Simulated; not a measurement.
P2: single-point calculation

- system: P2 (diphosphorus)
- method: MP2/aug-cc-pVDZ, RHF

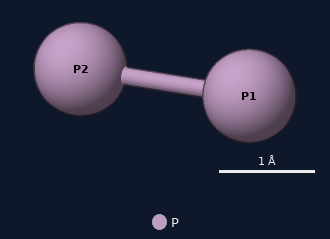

Fig. 1: The structure (ball-and-stick view, seen at a tilt; atoms are numbered from 1 in the order of the input). Bond lengths as drawn: P–P 1.89 Å.

Input
```yaml
basis:
  gaussian: {orbitals: aug-cc-pVDZ}
crystal:
  periodic: [false, false, false]
  atoms:
    - {symbol: P, position_ang: [0.000000, 0.000000, 0.000000]}
    - {symbol: P, position_ang: [0.000000, 0.000000, 1.893400]}
correlation: {method: mp2}
accuracy: high
output: {orbitals: {seedname: orbitals}}
```

Run as:
```bash
dft run input.yaml --threads 1 --pin off --max-ram 3480MiB --events-out events.jsonl --progress --plain --runs-dir runs
```

What the program printed
```
Functional definition: HF
  name "HF"
  exchange = exact_x
  correlation = 0
937 factors; integrals over basis functions are off by at most 3.7e-9 eV
mean field evaluation 1: about -18543.5165 eV, gradient 6.2e0 eV
mean field evaluation 2: about -18543.5197 eV, gradient 6.2e0 eV
mean field evaluation 4: about -18543.7426 eV, gradient 3.6e-1 eV
mean field evaluation 8: about -18543.7433 eV, gradient 5.8e-5 eV
mean field -18543.74326254 eV, -681.4699954976 hartree, gradient 2.9e-8 eV, S^2 0.000000; 0 other end points of the search recorded, 0 dependent functions left out; unrestricted orbitals would lower it
mean field evaluation 16: about -18543.9202 eV, gradient 1.2e0 eV
10 core orbitals not correlated: weight in the atoms' cores, before any rotation towards them, 1.000 or more for the frozen orbitals, at most 0.000 for the correlated occupied ones
reference -18543.74326254 eV, -681.4699954976 hartree; 5, 5 occupied and 39, 39 virtual orbitals, 937 factors
second order -6.40037222 eV of doubles, -0.00000000 eV of singles
Total energy: -18550.14363476 eV, -681.7052048384 hartree
```

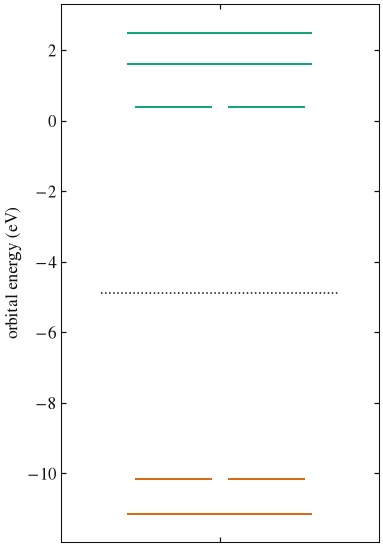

Fig. 2: Orbital energies near the frontier (SCF reference); the dotted line parts filled from empty levels, and levels within 0.02 eV of each other stand side by side. Highest filled −10.15 eV, lowest empty 0.40 eV, 10.55 eV apart.

Key numbers

```json
{"quantity": "outcome", "value": "converged"}
{"quantity": "total energy", "value": "−681.705205 hartree"}
{"quantity": "SCF energy", "value": "−681.469995 hartree"}
{"quantity": "MP2 energy", "value": "−681.705205 hartree"}
{"quantity": "correlation energy", "value": "−0.235209 hartree"}
{"quantity": "basis functions", "value": "54"}
{"quantity": "SCF solution under orbital rotations", "value": "stable within restricted orbitals"}
{"quantity": "HOMO of the SCF reference", "value": "−10.15 eV"}
{"quantity": "LUMO of the SCF reference", "value": "0.40 eV"}
{"quantity": "hardware", "value": "1 thread of Arm Neoverse V2, 24 GiB of memory available, shared host"}
{"quantity": "wall time", "value": "0.66 s"}
{"quantity": "peak memory", "value": "0.1 GiB"}
```
